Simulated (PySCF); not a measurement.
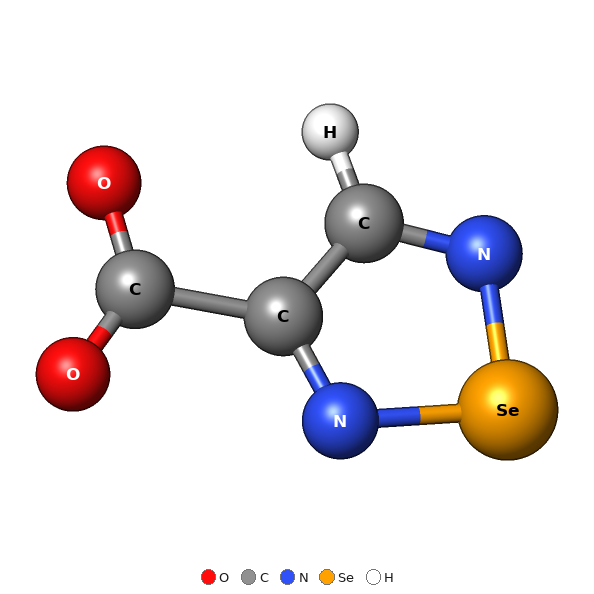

The species has charge −1 and is a spin singlet. The geometry was computed by an optimisation with GFN2-xTB. No frequency run is at hand to confirm it as a minimum. Method: PBE0/def2-SVPD, gas phase (PySCF 2.14.0).

Computed properties:

The species is C3HN2O2Se(-) (`O=C([O-])c1cn[se]n1`).
- HOMO energy (Kohn–Sham orbital): −2.34 eV
- mean static polarisability: 89.5 bohr³

The geometry is semi-empirical. Around Se such bond lengths and angles can be off by a tenth of an ångström or more and by several degrees, and values that hang on the shape move with them.

Run time: the TDDFT PBE0/def2-SVPD run behind this (9 atoms in its input) took 28 s of wall time on one thread of Arm Neoverse V2, with a peak memory of 0.84 GiB. The host was shared, so the time is rough.
